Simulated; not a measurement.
# Molecular dynamics, with input and output: SnH3Cl3O (part 1 of 3)

The run: molecular dynamics of SnH3Cl3O. Method and program: RKS PBE0/def2-SVP.

It belongs to a series of runs on one base structure; here: dynamics from the highest image of the converged band.

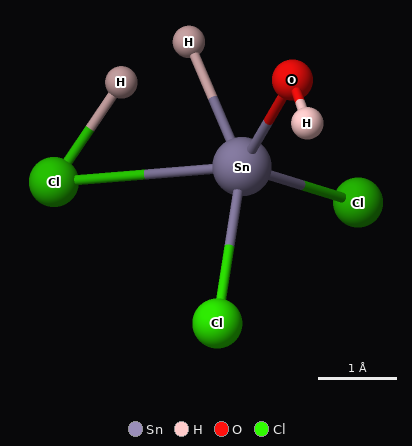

**Figure 1.** The starting structure (ball-and-stick view, seen at a tilt). Sticks mark near contacts. Bond lengths as drawn: Cl–H 1.55 Å, Cl–Sn 2.32 to 2.67 Å, H–O 0.97 Å, H–Sn 1.90 Å and O–Sn 1.97 Å.

Input file:
```yaml
crystal:
  periodic: [false, false, false]
  atoms:
    - { symbol: Sn, position_ang: [-0.287894, -0.030193, -0.060566] }
    - { symbol: H, position_ang: [0.055824, 0.751791, 1.635004] }
    - { symbol: O, position_ang: [1.62875, -0.483757, -0.094683] }
    - { symbol: H, position_ang: [1.788669, -1.179857, -0.748] }
    - { symbol: Cl, position_ang: [-0.935391, 1.929775, -1.127692] }
    - { symbol: Cl, position_ang: [-1.125351, -1.7856, -1.371758] }
    - { symbol: Cl, position_ang: [-2.14606, -0.489985, 1.794091] }
    - { symbol: H, position_ang: [-0.843344, 0.335726, 1.982707] }
basis:
  gaussian: { orbitals: def2-SVP }
hamiltonian:
  xc: pbe0
md:
  timestep: 0.5
  n_steps: 200
  ensemble: nve
  temperature: 100.0
  initial_velocities: maxwell_boltzmann
  seed: 9406
```

Machine: 2 threads of Arm Neoverse V1, 24 GiB of memory available, shared host.

Command:
```bash
dft run input.yaml --threads 2 --pin off --max-ram 3072MiB --backend cpu --events-out ev --progress --plain --runs-dir out
```

Log:
```
Engine: dft, aarch64-unknown-linux-gnu
Functional definition: PBE0
  parameter a = 0.25
  parameter kappa = 0.804
  parameter beta = 0.06672455060314922
  exchange = (1 - a)*pbe_x(kappa = kappa, mu = beta*pi^2/3) + a*exact_x
  correlation = pbe_c(beta = beta)
1181 factors; integrals over basis functions are off by at most 2.9e-4 eV
mean field evaluation 1: about -45463.5200 eV, gradient 5.2e1 eV
mean field evaluation 2: about -45429.0767 eV, gradient 1.3e2 eV
mean field evaluation 4: about -45468.5513 eV, gradient 9.0e0 eV
mean field evaluation 8: about -45468.7646 eV, gradient 4.6e-1 eV
mean field evaluation 16: about -45468.7652 eV, gradient 5.3e-5 eV
mean field -45468.76515196 eV, -1670.9462994985 hartree, gradient 7.5e-6 eV, S^2 0.000000; 0 other end points of the search recorded, 0 dependent functions left out
the calculation of the forces begins
reference -45468.76517916 eV, -1670.9463004983 hartree; 42, 42 occupied and 67, 67 virtual orbitals, 1181 factors
md step     0: t =     0.00 fs  T =   100.0 K  F+E_penalty+E_count = -45468.76515196 eV  E_kin = 0.077556 eV  conserved = -45468.68759596 eV  (28 SCF iters)
these checks for a lower state are left out or cut short: starts, cluster_reference, orbital_swaps, neighbouring_geometries, increment
1181 factors; integrals over basis functions are off by at most 2.9e-4 eV
mean field -45468.76441605 eV, -1670.9462724542 hartree, gradient 1.2e-5 eV, S^2 0.000000; 0 other end points of the search recorded, 0 dependent functions left out
the calculation of the forces begins
reference -45468.76444324 eV, -1670.9462734535 hartree; 42, 42 occupied and 67, 67 virtual orbitals, 1181 factors
md step     1: t =     0.50 fs  T =    99.1 K  F+E_penalty+E_count = -45468.76441605 eV  E_kin = 0.076837 eV  conserved = -45468.68757951 eV  (30 SCF iters)
[... from here on the SCF iterations and repeated set-up lines of each step are left out, up to the last step ...]
md step     2: t =     1.00 fs  T =    96.7 K  F+E_penalty+E_count = -45468.76253123 eV  E_kin = 0.074987 eV  conserved = -45468.68754452 eV  (30 SCF iters)
md step     3: t =     1.50 fs  T =    93.5 K  F+E_penalty+E_count = -45468.76003094 eV  E_kin = 0.072524 eV  conserved = -45468.68750693 eV  (30 SCF iters)
md step     4: t =     2.00 fs  T =    90.3 K  F+E_penalty+E_count = -45468.75748976 eV  E_kin = 0.070006 eV  conserved = -45468.68748413 eV  (31 SCF iters)
md step     5: t =     2.50 fs  T =    87.4 K  F+E_penalty+E_count = -45468.75526092 eV  E_kin = 0.067777 eV  conserved = -45468.68748410 eV  (25 SCF iters)
md step     6: t =     3.00 fs  T =    84.9 K  F+E_penalty+E_count = -45468.75335538 eV  E_kin = 0.065855 eV  conserved = -45468.68750073 eV  (25 SCF iters)
md step     7: t =     3.50 fs  T =    82.5 K  F+E_penalty+E_count = -45468.75153311 eV  E_kin = 0.064015 eV  conserved = -45468.68751829 eV  (24 SCF iters)
md step     8: t =     4.00 fs  T =    80.0 K  F+E_penalty+E_count = -45468.74954073 eV  E_kin = 0.062019 eV  conserved = -45468.68752153 eV  (24 SCF iters)
md step     9: t =     4.50 fs  T =    77.2 K  F+E_penalty+E_count = -45468.74734345 eV  E_kin = 0.059839 eV  conserved = -45468.68750446 eV  (24 SCF iters)
md step    10: t =     5.00 fs  T =    74.5 K  F+E_penalty+E_count = -45468.74521865 eV  E_kin = 0.057746 eV  conserved = -45468.68747279 eV  (24 SCF iters)
md step    11: t =     5.50 fs  T =    72.5 K  F+E_penalty+E_count = -45468.74367186 eV  E_kin = 0.056233 eV  conserved = -45468.68743901 eV  (24 SCF iters)
md step    12: t =     6.00 fs  T =    72.0 K  F+E_penalty+E_count = -45468.74323661 eV  E_kin = 0.055819 eV  conserved = -45468.68741733 eV  (24 SCF iters)
md step    13: t =     6.50 fs  T =    73.3 K  F+E_penalty+E_count = -45468.74425532 eV  E_kin = 0.056839 eV  conserved = -45468.68741654 eV  (24 SCF iters)
md step    14: t =     7.00 fs  T =    76.5 K  F+E_penalty+E_count = -45468.74674097 eV  E_kin = 0.059304 eV  conserved = -45468.68743695 eV  (24 SCF iters)
md step    15: t =     7.50 fs  T =    81.1 K  F+E_penalty+E_count = -45468.75037302 eV  E_kin = 0.062903 eV  conserved = -45468.68747008 eV  (24 SCF iters)
md step    16: t =     8.00 fs  T =    86.6 K  F+E_penalty+E_count = -45468.75463275 eV  E_kin = 0.067131 eV  conserved = -45468.68750162 eV  (24 SCF iters)
md step    17: t =     8.50 fs  T =    92.2 K  F+E_penalty+E_count = -45468.75902969 eV  E_kin = 0.071513 eV  conserved = -45468.68751712 eV  (30 SCF iters)
md step    18: t =     9.00 fs  T =    97.8 K  F+E_penalty+E_count = -45468.76332693 eV  E_kin = 0.075818 eV  conserved = -45468.68750904 eV  (30 SCF iters)
md step    19: t =     9.50 fs  T =   103.4 K  F+E_penalty+E_count = -45468.76765645 eV  E_kin = 0.080174 eV  conserved = -45468.68748235 eV  (30 SCF iters)
md step    20: t =    10.00 fs  T =   109.6 K  F+E_penalty+E_count = -45468.77244666 eV  E_kin = 0.084994 eV  conserved = -45468.68745255 eV  (30 SCF iters)
md step    21: t =    10.50 fs  T =   117.0 K  F+E_penalty+E_count = -45468.77818248 eV  E_kin = 0.090743 eV  conserved = -45468.68743904 eV  (29 SCF iters)
md step    22: t =    11.00 fs  T =   125.9 K  F+E_penalty+E_count = -45468.78511461 eV  E_kin = 0.097661 eV  conserved = -45468.68745372 eV  (30 SCF iters)
md step    23: t =    11.50 fs  T =   136.1 K  F+E_penalty+E_count = -45468.79308465 eV  E_kin = 0.105590 eV  conserved = -45468.68749438 eV  (29 SCF iters)
md step    24: t =    12.00 fs  T =   147.0 K  F+E_penalty+E_count = -45468.80156287 eV  E_kin = 0.114015 eV  conserved = -45468.68754807 eV  (29 SCF iters)
md step    25: t =    12.50 fs  T =   157.6 K  F+E_penalty+E_count = -45468.80985522 eV  E_kin = 0.122256 eV  conserved = -45468.68759910 eV  (29 SCF iters)
md step    26: t =    13.00 fs  T =   167.2 K  F+E_penalty+E_count = -45468.81734582 eV  E_kin = 0.129707 eV  conserved = -45468.68763897 eV  (29 SCF iters)
md step    27: t =    13.50 fs  T =   175.3 K  F+E_penalty+E_count = -45468.82364140 eV  E_kin = 0.135975 eV  conserved = -45468.68766664 eV  (28 SCF iters)
md step    28: t =    14.00 fs  T =   181.7 K  F+E_penalty+E_count = -45468.82859331 eV  E_kin = 0.140909 eV  conserved = -45468.68768405 eV  (28 SCF iters)
md step    29: t =    14.50 fs  T =   186.4 K  F+E_penalty+E_count = -45468.83226447 eV  E_kin = 0.144575 eV  conserved = -45468.68768897 eV  (28 SCF iters)
md step    30: t =    15.00 fs  T =   189.9 K  F+E_penalty+E_count = -45468.83494176 eV  E_kin = 0.147269 eV  conserved = -45468.68767287 eV  (28 SCF iters)
md step    31: t =    15.50 fs  T =   192.9 K  F+E_penalty+E_count = -45468.83723247 eV  E_kin = 0.149607 eV  conserved = -45468.68762503 eV  (28 SCF iters)
md step    32: t =    16.00 fs  T =   196.8 K  F+E_penalty+E_count = -45468.84017828 eV  E_kin = 0.152633 eV  conserved = -45468.68754480 eV  (28 SCF iters)
md step    33: t =    16.50 fs  T =   203.4 K  F+E_penalty+E_count = -45468.84522430 eV  E_kin = 0.157772 eV  conserved = -45468.68745278 eV  (28 SCF iters)
md step    34: t =    17.00 fs  T =   214.7 K  F+E_penalty+E_count = -45468.85389572 eV  E_kin = 0.166507 eV  conserved = -45468.68738882 eV  (28 SCF iters)
md step    35: t =    17.50 fs  T =   231.8 K  F+E_penalty+E_count = -45468.86720395 eV  E_kin = 0.179807 eV  conserved = -45468.68739708 eV  (28 SCF iters)
md step    36: t =    18.00 fs  T =   254.7 K  F+E_penalty+E_count = -45468.88502188 eV  E_kin = 0.197524 eV  conserved = -45468.68749807 eV  (29 SCF iters)
md step    37: t =    18.50 fs  T =   281.2 K  F+E_penalty+E_count = -45468.90579687 eV  E_kin = 0.218122 eV  conserved = -45468.68767519 eV  (28 SCF iters)
md step    38: t =    19.00 fs  T =   308.1 K  F+E_penalty+E_count = -45468.92681948 eV  E_kin = 0.238941 eV  conserved = -45468.68787850 eV  (29 SCF iters)
md step    39: t =    19.50 fs  T =   331.3 K  F+E_penalty+E_count = -45468.94498266 eV  E_kin = 0.256937 eV  conserved = -45468.68804612 eV  (29 SCF iters)
md step    40: t =    20.00 fs  T =   347.6 K  F+E_penalty+E_count = -45468.95772434 eV  E_kin = 0.269597 eV  conserved = -45468.68812757 eV  (28 SCF iters)
md step    41: t =    20.50 fs  T =   355.5 K  F+E_penalty+E_count = -45468.96380832 eV  E_kin = 0.275710 eV  conserved = -45468.68809833 eV  (28 SCF iters)
md step    42: t =    21.00 fs  T =   355.5 K  F+E_penalty+E_count = -45468.96371187 eV  E_kin = 0.275746 eV  conserved = -45468.68796543 eV  (29 SCF iters)
md step    43: t =    21.50 fs  T =   350.4 K  F+E_penalty+E_count = -45468.95953682 eV  E_kin = 0.271775 eV  conserved = -45468.68776151 eV  (29 SCF iters)
md step    44: t =    22.00 fs  T =   344.2 K  F+E_penalty+E_count = -45468.95450684 eV  E_kin = 0.266971 eV  conserved = -45468.68753600 eV  (29 SCF iters)
md step    45: t =    22.50 fs  T =   341.5 K  F+E_penalty+E_count = -45468.95220087 eV  E_kin = 0.264860 eV  conserved = -45468.68734054 eV  (28 SCF iters)
md step    46: t =    23.00 fs  T =   346.2 K  F+E_penalty+E_count = -45468.95573368 eV  E_kin = 0.268516 eV  conserved = -45468.68721787 eV  (29 SCF iters)
md step    47: t =    23.50 fs  T =   360.9 K  F+E_penalty+E_count = -45468.96707098 eV  E_kin = 0.279877 eV  conserved = -45468.68719360 eV  (29 SCF iters)
md step    48: t =    24.00 fs  T =   386.0 K  F+E_penalty+E_count = -45468.98661139 eV  E_kin = 0.299338 eV  conserved = -45468.68727299 eV  (28 SCF iters)
md step    49: t =    24.50 fs  T =   419.9 K  F+E_penalty+E_count = -45469.01309136 eV  E_kin = 0.325649 eV  conserved = -45468.68744274 eV  (28 SCF iters)
md step    50: t =    25.00 fs  T =   459.2 K  F+E_penalty+E_count = -45469.04380188 eV  E_kin = 0.356129 eV  conserved = -45468.68767253 eV  (28 SCF iters)
md step    51: t =    25.50 fs  T =   499.2 K  F+E_penalty+E_count = -45469.07507655 eV  E_kin = 0.387157 eV  conserved = -45468.68791962 eV  (28 SCF iters)
md step    52: t =    26.00 fs  T =   534.9 K  F+E_penalty+E_count = -45469.10298317 eV  E_kin = 0.414850 eV  conserved = -45468.68813325 eV  (28 SCF iters)
md step    53: t =    26.50 fs  T =   562.0 K  F+E_penalty+E_count = -45469.12413802 eV  E_kin = 0.435878 eV  conserved = -45468.68826024 eV  (28 SCF iters)
md step    54: t =    27.00 fs  T =   578.0 K  F+E_penalty+E_count = -45469.13653358 eV  E_kin = 0.448277 eV  conserved = -45468.68825665 eV  (28 SCF iters)
md step    55: t =    27.50 fs  T =   582.9 K  F+E_penalty+E_count = -45469.14020328 eV  E_kin = 0.452100 eV  conserved = -45468.68810333 eV  (28 SCF iters)
md step    56: t =    28.00 fs  T =   579.8 K  F+E_penalty+E_count = -45469.13747359 eV  E_kin = 0.449647 eV  conserved = -45468.68782698 eV  (28 SCF iters)
md step    57: t =    28.50 fs  T =   573.8 K  F+E_penalty+E_count = -45469.13251248 eV  E_kin = 0.445002 eV  conserved = -45468.68751072 eV  (28 SCF iters)
md step    58: t =    29.00 fs  T =   570.9 K  F+E_penalty+E_count = -45469.13005289 eV  E_kin = 0.442779 eV  conserved = -45468.68727347 eV  (28 SCF iters)
md step    59: t =    29.50 fs  T =   575.6 K  F+E_penalty+E_count = -45469.13362566 eV  E_kin = 0.446412 eV  conserved = -45468.68721331 eV  (28 SCF iters)
md step    60: t =    30.00 fs  T =   589.0 K  F+E_penalty+E_count = -45469.14413150 eV  E_kin = 0.456784 eV  conserved = -45468.68734782 eV  (28 SCF iters)
md step    61: t =    30.50 fs  T =   608.6 K  F+E_penalty+E_count = -45469.15959816 eV  E_kin = 0.471997 eV  conserved = -45468.68760121 eV  (28 SCF iters)
md step    62: t =    31.00 fs  T =   629.8 K  F+E_penalty+E_count = -45469.17629338 eV  E_kin = 0.488440 eV  conserved = -45468.68785343 eV  (28 SCF iters)
md step    63: t =    31.50 fs  T =   647.9 K  F+E_penalty+E_count = -45469.19049501 eV  E_kin = 0.502487 eV  conserved = -45468.68800841 eV  (28 SCF iters)
md step    64: t =    32.00 fs  T =   660.0 K  F+E_penalty+E_count = -45469.19992322 eV  E_kin = 0.511889 eV  conserved = -45468.68803466 eV  (28 SCF iters)
md step    65: t =    32.50 fs  T =   665.7 K  F+E_penalty+E_count = -45469.20425163 eV  E_kin = 0.516295 eV  conserved = -45468.68795626 eV  (28 SCF iters)
md step    66: t =    33.00 fs  T =   666.6 K  F+E_penalty+E_count = -45469.20477633 eV  E_kin = 0.516954 eV  conserved = -45468.68782222 eV  (28 SCF iters)
md step    67: t =    33.50 fs  T =   665.3 K  F+E_penalty+E_count = -45469.20367956 eV  E_kin = 0.516000 eV  conserved = -45468.68767988 eV  (28 SCF iters)
md step    68: t =    34.00 fs  T =   665.0 K  F+E_penalty+E_count = -45469.20330436 eV  E_kin = 0.515744 eV  conserved = -45468.68756045 eV  (28 SCF iters)
md step    69: t =    34.50 fs  T =   668.1 K  F+E_penalty+E_count = -45469.20565032 eV  E_kin = 0.518170 eV  conserved = -45468.68748078 eV  (28 SCF iters)
md step    70: t =    35.00 fs  T =   676.4 K  F+E_penalty+E_count = -45469.21207650 eV  E_kin = 0.524624 eV  conserved = -45468.68745215 eV  (28 SCF iters)
md step    71: t =    35.50 fs  T =   690.6 K  F+E_penalty+E_count = -45469.22309617 eV  E_kin = 0.535610 eV  conserved = -45468.68748614 eV  (28 SCF iters)
md step    72: t =    36.00 fs  T =   709.9 K  F+E_penalty+E_count = -45469.23818489 eV  E_kin = 0.550593 eV  conserved = -45468.68759184 eV  (28 SCF iters)
md step    73: t =    36.50 fs  T =   732.2 K  F+E_penalty+E_count = -45469.25564951 eV  E_kin = 0.567884 eV  conserved = -45468.68776504 eV  (28 SCF iters)
md step    74: t =    37.00 fs  T =   754.0 K  F+E_penalty+E_count = -45469.27272235 eV  E_kin = 0.584746 eV  conserved = -45468.68797667 eV  (28 SCF iters)
md step    75: t =    37.50 fs  T =   770.9 K  F+E_penalty+E_count = -45469.28605039 eV  E_kin = 0.597881 eV  conserved = -45468.68816927 eV  (28 SCF iters)
md step    76: t =    38.00 fs  T =   779.2 K  F+E_penalty+E_count = -45469.29261234 eV  E_kin = 0.604344 eV  conserved = -45468.68826849 eV  (28 SCF iters)
md step    77: t =    38.50 fs  T =   777.1 K  F+E_penalty+E_count = -45469.29087376 eV  E_kin = 0.602665 eV  conserved = -45468.68820904 eV  (28 SCF iters)
md step    78: t =    39.00 fs  T =   765.7 K  F+E_penalty+E_count = -45469.28177643 eV  E_kin = 0.593808 eV  conserved = -45468.68796816 eV  (28 SCF iters)
md step    79: t =    39.50 fs  T =   749.7 K  F+E_penalty+E_count = -45469.26904411 eV  E_kin = 0.581448 eV  conserved = -45468.68759604 eV  (28 SCF iters)
md step    80: t =    40.00 fs  T =   736.4 K  F+E_penalty+E_count = -45469.25836755 eV  E_kin = 0.571148 eV  conserved = -45468.68721965 eV  (28 SCF iters)
md step    81: t =    40.50 fs  T =   733.0 K  F+E_penalty+E_count = -45469.25544959 eV  E_kin = 0.568451 eV  conserved = -45468.68699894 eV  (28 SCF iters)
md step    82: t =    41.00 fs  T =   743.4 K  F+E_penalty+E_count = -45469.26359854 eV  E_kin = 0.576555 eV  conserved = -45468.68704321 eV  (28 SCF iters)
md step    83: t =    41.50 fs  T =   766.9 K  F+E_penalty+E_count = -45469.28210761 eV  E_kin = 0.594766 eV  conserved = -45468.68734166 eV  (28 SCF iters)
md step    84: t =    42.00 fs  T =   797.7 K  F+E_penalty+E_count = -45469.30642321 eV  E_kin = 0.618660 eV  conserved = -45468.68776359 eV  (27 SCF iters)
md step    85: t =    42.50 fs  T =   827.7 K  F+E_penalty+E_count = -45469.33007194 eV  E_kin = 0.641934 eV  conserved = -45468.68813783 eV  (27 SCF iters)
md step    86: t =    43.00 fs  T =   849.6 K  F+E_penalty+E_count = -45469.34724431 eV  E_kin = 0.658906 eV  conserved = -45468.68833812 eV  (28 SCF iters)
md step    87: t =    43.50 fs  T =   859.3 K  F+E_penalty+E_count = -45469.35474114 eV  E_kin = 0.666412 eV  conserved = -45468.68832875 eV  (28 SCF iters)
md step    88: t =    44.00 fs  T =   856.7 K  F+E_penalty+E_count = -45469.35258251 eV  E_kin = 0.664429 eV  conserved = -45468.68815372 eV  (28 SCF iters)
md step    89: t =    44.50 fs  T =   845.2 K  F+E_penalty+E_count = -45469.34338954 eV  E_kin = 0.655492 eV  conserved = -45468.68789704 eV  (27 SCF iters)
md step    90: t =    45.00 fs  T =   829.7 K  F+E_penalty+E_count = -45469.33111835 eV  E_kin = 0.643477 eV  conserved = -45468.68764109 eV  (28 SCF iters)
md step    91: t =    45.50 fs  T =   815.3 K  F+E_penalty+E_count = -45469.31978012 eV  E_kin = 0.632339 eV  conserved = -45468.68744114 eV  (29 SCF iters)
md step    92: t =    46.00 fs  T =   806.2 K  F+E_penalty+E_count = -45469.31255436 eV  E_kin = 0.625234 eV  conserved = -45468.68731992 eV  (29 SCF iters)
md step    93: t =    46.50 fs  T =   804.7 K  F+E_penalty+E_count = -45469.31139253 eV  E_kin = 0.624114 eV  conserved = -45468.68727867 eV  (29 SCF iters)
md step    94: t =    47.00 fs  T =   811.9 K  F+E_penalty+E_count = -45469.31696769 eV  E_kin = 0.629657 eV  conserved = -45468.68731084 eV  (29 SCF iters)
md step    95: t =    47.50 fs  T =   827.0 K  F+E_penalty+E_count = -45469.32876438 eV  E_kin = 0.641354 eV  conserved = -45468.68741058 eV  (29 SCF iters)
md step    96: t =    48.00 fs  T =   847.9 K  F+E_penalty+E_count = -45469.34518978 eV  E_kin = 0.657621 eV  conserved = -45468.68756902 eV  (29 SCF iters)
md step    97: t =    48.50 fs  T =   871.6 K  F+E_penalty+E_count = -45469.36374603 eV  E_kin = 0.675981 eV  conserved = -45468.68776485 eV  (29 SCF iters)
md step    98: t =    49.00 fs  T =   894.1 K  F+E_penalty+E_count = -45469.38140062 eV  E_kin = 0.693445 eV  conserved = -45468.68795573 eV  (28 SCF iters)
md step    99: t =    49.50 fs  T =   911.8 K  F+E_penalty+E_count = -45469.39527223 eV  E_kin = 0.707193 eV  conserved = -45468.68807972 eV  (29 SCF iters)
md step   100: t =    50.00 fs  T =   922.6 K  F+E_penalty+E_count = -45469.40358614 eV  E_kin = 0.715511 eV  conserved = -45468.68807537 eV  (29 SCF iters)
md step   101: t =    50.50 fs  T =   926.6 K  F+E_penalty+E_count = -45469.40657985 eV  E_kin = 0.718661 eV  conserved = -45468.68791881 eV  (29 SCF iters)
md step   102: t =    51.00 fs  T =   927.3 K  F+E_penalty+E_count = -45469.40680413 eV  E_kin = 0.719146 eV  conserved = -45468.68765860 eV  (29 SCF iters)
md step   103: t =    51.50 fs  T =   929.5 K  F+E_penalty+E_count = -45469.40832617 eV  E_kin = 0.720911 eV  conserved = -45468.68741526 eV  (28 SCF iters)
md step   104: t =    52.00 fs  T =   938.1 K  F+E_penalty+E_count = -45469.41488923 eV  E_kin = 0.727566 eV  conserved = -45468.68732359 eV  (28 SCF iters)
md step   105: t =    52.50 fs  T =   954.7 K  F+E_penalty+E_count = -45469.42789673 eV  E_kin = 0.740450 eV  conserved = -45468.68744685 eV  (28 SCF iters)
md step   106: t =    53.00 fs  T =   977.0 K  F+E_penalty+E_count = -45469.44546399 eV  E_kin = 0.757729 eV  conserved = -45468.68773458 eV  (29 SCF iters)
md step   107: t =    53.50 fs  T =   999.4 K  F+E_penalty+E_count = -45469.46318112 eV  E_kin = 0.775130 eV  conserved = -45468.68805143 eV  (29 SCF iters)
```

Timing: the PBE0/def2-SVP dynamics run behind this (8 atoms in its input) took 12 min on 2 threads of Arm Neoverse V1. The machine was shared, so the time is rough. The program was a development build.
